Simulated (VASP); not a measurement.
# C (Diamond): excitons from the Bethe-Salpeter equation

What does the electron-hole attraction do to the spectrum of C (Diamond)? The cell has space group Fd-3m. The start is a cell from a database of measured crystal structures.

Method: LDA; plane waves and PAW (C_GW), in the first sound run; inputs show where later runs differ, in VASP 6.6.1.

### 1. Set-up

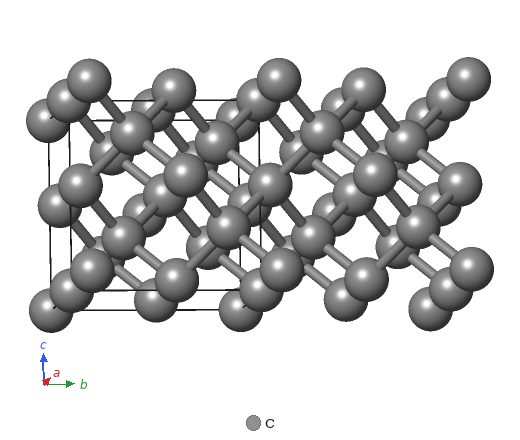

The starting structure, seen slightly off an axis (carbon grey). 2×2×1 cells are drawn. This picture shows the conventional cell, with its axes. Bonds to atoms that aren't drawn are left out. Some periodic images of atoms are drawn too.

### 2. Ground state

The orbitals come from a self-consistent LDA run. EDIFF is tight for accurate orbitals, and a narrow smearing avoids fractional occupations.

INCAR

```
SYSTEM = C
PREC = Accurate
ENCUT = 440
EDIFF = 1E-08
NELM = 100
ISMEAR = 0
SIGMA = 0.01
LREAL = .FALSE.
ALGO = Normal
GGA = CA
NBANDS = 10
LORBIT = 11
LWAVE = .TRUE.
LCHARG = .FALSE.
KPAR = 8
```

POSCAR

```
C
1.0
    0.0000000000      1.7833700000      1.7833700000
    1.7833700000      0.0000000000      1.7833700000
    1.7833700000      1.7833700000      0.0000000000
C
2
Direct
    0.7500000000      0.7500000000      0.7500000000
    0.5000000000      0.5000000000      0.5000000000
```

KPOINTS

```
Automatic mesh
0
Gamma
12 12 12
0 0 0
```

PAW data sets: C_GW (LDA family, release 64).

The run is started by

```
mpirun -np 8 vasp_std
```

The log of the run:

```text
[banner, memory and clock lines left out]
running    8 mpi-ranks, on    1 nodes
 distrk:  each k-point on    1 cores,    8 groups
 distr:  one band on    1 cores,    1 groups

 POSCAR found type information on POSCAR C
 POSCAR found :  1 types and       2 ions
|                                                                             |
|           W    W    AA    RRRRR   N    N  II  N    N   GGGG   !!!           |
|           W    W   A  A   R    R  NN   N  II  NN   N  G    G  !!!           |
|           W    W  A    A  R    R  N N  N  II  N N  N  G       !!!           |
|           W WW W  AAAAAA  RRRRR   N  N N  II  N  N N  G  GGG   !            |
|           WW  WW  A    A  R   R   N   NN  II  N   NN  G    G                |
|           W    W  A    A  R    R  N    N  II  N    N   GGGG   !!!           |
|                                                                             |
|     For optimal performance we recommend to set                             |
|       NCORE = 2 up to number-of-cores-per-socket                            |
|     NCORE specifies how many cores store one orbital (NPAR=cpu/NCORE).      |
|     This setting can greatly improve the performance of VASP for DFT.       |
|     The default, NCORE=1 might be grossly inefficient on modern             |
|     multi-core architectures or massively parallel machines. Do your        |
|     Unfortunately you need to use the default for GW and RPA                |
|     calculations (for HF NCORE is supported but not extensively tested      |
|     yet).                                                                   |
|                                                                             |

 LDA part: xc-table for (Slater(with rela. corr.)+CA(PZ))
 , standard interpolation
 POSCAR, INCAR and KPOINTS ok, starting setup
 FFT: planning ... GRIDC
 FFT: planning ... GRID_SOFT
 FFT: planning ... GRID
 WAVECAR not read
 entering main loop
       N       E                     dE             d eps       ncg     rms          rms(c)
DAV:   1     0.933569527070E+01    0.93357E+01   -0.43461E+03  1488   0.684E+02
DAV:   2    -0.205717019031E+02   -0.29907E+02   -0.28616E+02  1876   0.192E+02
DAV:   3    -0.210458947259E+02   -0.47419E+00   -0.47261E+00  1774   0.190E+01
DAV:   4    -0.210472573050E+02   -0.13626E-02   -0.13624E-02  1710   0.112E+00
DAV:   5    -0.210472622281E+02   -0.49231E-05   -0.49231E-05  1716   0.621E-02    0.491E+00
DAV:   6    -0.204417577051E+02    0.60550E+00   -0.33739E-01  1970   0.530E+00    0.263E+00
DAV:   7    -0.202267936451E+02    0.21496E+00   -0.38240E-01  2060   0.538E+00    0.359E-01
DAV:   8    -0.202261148532E+02    0.67879E-03   -0.56563E-03  1582   0.917E-01    0.295E-02
DAV:   9    -0.202261220832E+02   -0.72300E-05   -0.20667E-05  1704   0.463E-02    0.139E-02
DAV:  10    -0.202261238214E+02   -0.17382E-05   -0.11571E-06  1682   0.106E-02    0.151E-03
DAV:  11    -0.202261238286E+02   -0.72034E-08   -0.13237E-08  1906   0.162E-03
   1 F= -.20226124E+02 E0= -.20226124E+02  d E =-.233154E-13
 writing wavefunctions
```

The job ended after 1.6 s (8 MPI ranks of Intel Xeon 6975P-C (Granite Rapids), shared host; peak memory 0.8 GiB; 7.1 s of CPU time).

Lines that name or quote the potential files are left out of all logs, and their timing lines are given in words.

Parts of OUTCAR (step 2):

```text
ion  position               nearest neighbor table
   1  0.750  0.750  0.750-   2 1.54   2 1.54   2 1.54   2 1.54
   2  0.500  0.500  0.500-   1 1.54   1 1.54   1 1.54   1 1.54

  LATTYP: Found a face centered cubic cell.
 ALAT       =     3.5667400000

 Subroutine GETGRP returns: Found 48 space group operations
 (whereof 24 operations were pure point group operations)

The static configuration has the point symmetry T_d .
 The point group associated with its full space group is O_h .

 Found     72 irreducible k-points:

   k-points           NKPTS =     72   k-points in BZ     NKDIM =     72   number of bands    NBANDS=     10

   dimension x,y,z NGX =    18 NGY =   18 NGZ =   18
   dimension x,y,z NGXF=    36 NGYF=   36 NGZF=   36

   ENCUT  =  440.0 eV  32.34 Ry    5.69 a.u.   4.31  4.31  4.31*2*pi/ulx,y,z

   NELECT =       8.0000    total number of electrons

 k-points in reciprocal lattice and weights: Automatic mesh
   0.00000000  0.00000000  0.00000000       0.001
   0.08333333  0.00000000  0.00000000       0.005
   0.16666667  0.00000000  0.00000000       0.005
   0.25000000  0.00000000  0.00000000       0.005
   0.33333333  0.00000000  0.00000000       0.005
   0.41666667  0.00000000  0.00000000       0.005
   0.50000000  0.00000000  0.00000000       0.002
   0.08333333  0.08333333  0.00000000       0.003
   0.16666667  0.08333333  0.00000000       0.014
[...]
-0.33333333  0.50000000  0.16666667       0.007
  -0.25000000  0.50000000  0.25000000       0.003

 average (electrostatic) potential at core
       1 -49.4965       2 -49.4965

 E-fermi :   9.8032

 k-point     1 :       0.0000    0.0000    0.0000
  band No.  band energies     occupation
      1     -11.5541      2.00000
      2       9.7586      2.00000
      3       9.7586      2.00000
      4       9.7586      2.00000
      5      15.3053      0.00000
      6      15.3053      0.00000
      7      15.3053      0.00000
      8      23.3127      0.00000
      9      28.7666      0.00000
    ...

 k-point     2 :       0.0833    0.0000    0.0000
  band No.  band energies     occupation
      1     -11.3622      2.00000
      2       8.5502      2.00000
      3       9.4374      2.00000
      4       9.4374      2.00000
      5      15.7258      0.00000
      6      15.7258      0.00000
      7      16.0233      0.00000
      8      23.4448      0.00000
      9      29.0768      0.00000
    ...

 k-point     3 :       0.1667    0.0000    0.0000
  band No.  band energies     occupation
      1     -10.7879      2.00000
      2       6.0509      2.00000
      3       8.7428      2.00000
      4       8.7428      2.00000
      5      16.6393      0.00000
      6      16.6393      0.00000
      7      17.1453      0.00000
      8      23.8220      0.00000
      9      29.7264      0.00000
    ...

  Total       -1.2936075     -1.2936075     -1.2936075     -0.0000000      0.0000000     -0.0000000
  in kB     -182.7084891   -182.7084891   -182.7084891     -0.0000000      0.0000000     -0.0000000
  external PRESSURE =    -182.7084891 kB  Pullay stress =       0.0000000 kB

  energy-cutoff  :      440.00
  volume of cell :       11.34
      direct lattice vectors                 reciprocal lattice vectors
     0.000000000  1.783370000  1.783370000    -0.280368067  0.280368067  0.280368067
     1.783370000  0.000000000  1.783370000     0.280368067 -0.280368067  0.280368067
     1.783370000  1.783370000  0.000000000     0.280368067  0.280368067 -0.280368067

 POSITION                                       TOTAL-FORCE (eV/Angst)
 -----------------------------------------------------------------------------------
      2.67505      2.67505      2.67505         0.000000      0.000000      0.000000
      1.78337      1.78337      1.78337        -0.000000     -0.000000     -0.000000
 -----------------------------------------------------------------------------------
    total drift:                                0.000000     -0.000000      0.000000

  FREE ENERGIE OF THE ION-ELECTRON SYSTEM (eV)
  ---------------------------------------------------
  free  energy   TOTEN  =       -20.2261238286 eV

  energy  without entropy=      -20.2261238286  energy(sigma->0) =      -20.22612383

 total charge
# of ion       s       p       d       tot
------------------------------------------
    1        0.791   1.719   0.000   2.510
    2        0.791   1.719   0.000   2.510
--------------------------------------------------
tot          1.582   3.438   0.000   5.020

[... 3 further parts left out ...]
```

The gap is read on the k-mesh alone, so it is an upper bound where the band edges lie off the mesh.

Numbers from this step:

```
free energy (TOTEN)            : -20.23 eV
Fermi energy                   : 9.803 eV
pressure                       : -18.27 GPa
gap on the k-mesh              : 4.127 eV
least direct gap on the k-mesh : 5.547 eV
```

The cell has a gap of 4.13 eV on this mesh and a pressure of -18.3 GPa, which holds the misfit of the given cell and coordinates with this functional, and any error of cutoff, mesh and data sets.

### 3. Empty bands

The next step needs empty bands that the ground-state run didn't converge, so the Hamiltonian is diagonalised exactly for NBANDS bands, in a single step. LOPTICS writes the k-derivatives of the orbitals (WAVEDER), which give the long-wavelength limit of the screening.

INCAR

```
SYSTEM = C
PREC = Accurate
ENCUT = 440
ISMEAR = 0
SIGMA = 0.01
LREAL = .FALSE.
GGA = CA
NBANDS = 32
ALGO = Exact
NELM = 1
LWAVE = .TRUE.
LCHARG = .FALSE.
LOPTICS = .TRUE.
NEDOS = 1000
CSHIFT = 0.1
```

POSCAR is that of step 2.

KPOINTS is that of step 2.

The run is started by

```
mpirun -np 8 vasp_std
```

The log of the run:

```text
[banner, memory and clock lines left out]
running    8 mpi-ranks, on    1 nodes
 distrk:  each k-point on    8 cores,    1 groups
 distr:  one band on    1 cores,    8 groups

 POSCAR found type information on POSCAR C
 POSCAR found :  1 types and       2 ions
 [... a notice as in an earlier step ...]

 LDA part: xc-table for (Slater(with rela. corr.)+CA(PZ))
 , standard interpolation
 found WAVECAR, reading the header
  number of bands has changed, file:    10 present:    32
  trying to continue reading WAVECAR, but it might fail
 POSCAR, INCAR and KPOINTS ok, starting setup
 FFT: planning ... GRIDC
 FFT: planning ... GRID_SOFT
 FFT: planning ... GRID
 reading WAVECAR
 random initialization beyond band           10
 the WAVECAR file was read successfully
 initial charge from wavefunction
 entering main loop
       N       E                     dE             d eps       ncg     rms          rms(c)
DIA:   1    -0.202261238389E+02   -0.20226E+02    0.00000E+00     0   0.000E+00
   1 F= -.20226124E+02 E0= -.20226124E+02  d E =-.152936E-45
 writing wavefunctions
 optical routines
 imaginary and real dielectric function
 recalculating local potential from charge density
 direction            1
 direction            2
 direction            3
```

It took 3.2 s on 8 MPI ranks; peak memory 0.89 GiB; 18 s of CPU time.

OUTCAR, selected parts (step 3):

```text
 Found     72 irreducible k-points:

   k-points           NKPTS =     72   k-points in BZ     NKDIM =     72   number of bands    NBANDS=     32

   NELECT =       8.0000    total number of electrons

 E-fermi :   9.8556

 k-point     1 :       0.0000    0.0000    0.0000
  band No.  band energies     occupation
      1     -11.5541      2.00000
      2       9.7586      2.00000
      3       9.7586      2.00000
      4       9.7586      2.00000
      5      15.3053      0.00000
      6      15.3053      0.00000
      7      15.3053      0.00000
      8      23.3127      0.00000
      9      28.7667      0.00000
    ...

 k-point     3 :       0.1667    0.0000    0.0000
  band No.  band energies     occupation
      1     -10.7879      2.00000
      2       6.0509      2.00000
      3       8.7428      2.00000
      4       8.7428      2.00000
      5      16.6393      0.00000
      6      16.6393      0.00000
      7      17.1453      0.00000
      8      23.8220      0.00000
      9      29.7265      0.00000
    ...

  Total       -1.2935747     -1.2935747     -1.2935747      0.0000000      0.0000000      0.0000000
  in kB     -182.7038610   -182.7038610   -182.7038610      0.0000000      0.0000000      0.0000000
  external PRESSURE =    -182.7038610 kB  Pullay stress =       0.0000000 kB

  FREE ENERGIE OF THE ION-ELECTRON SYSTEM (eV)
  ---------------------------------------------------
  free  energy   TOTEN  =       -20.2261238389 eV

  energy  without entropy=      -20.2261238389  energy(sigma->0) =      -20.22612384

 plasma frequency squared (from intraband transitions) (eV^2)
  --------------------------------------------------------------------------------------
       0.000       0.000      -0.000
      -0.000       0.000      -0.000
      -0.000      -0.000       0.000

[... 14 parts as in an earlier step ...]
```

WAVECAR now holds 32 bands for 8 electrons. Its independent-particle dielectric tensor has xx, yy, zz = 6.0, 6.0, 6.0 on this mesh, which isn't tested for convergence in mesh or bands and lacks local fields.

(Continued in part 2 of 4.)

[Lines on the potential files, build, host, timing and source positions are cut from VASP's logs without a mark.]

[Logs are printed without paths, hosts, clocks, repeated set-up lines and the standing remarks that a program may print on its own settings, such as how far it seeks lower states.]

[Hosts, paths, dates, database ids (printed as entryN), source tags and the programs' standing remarks are cut or masked in the printed files.]

[Pressures printed for these runs are not shown converged in the cutoff: they can be off by several GPa and have the wrong sign.]

[In band tables of VASP the shares of atoms and orbitals are scaled to a sum of 1 inside the atoms' spheres.]
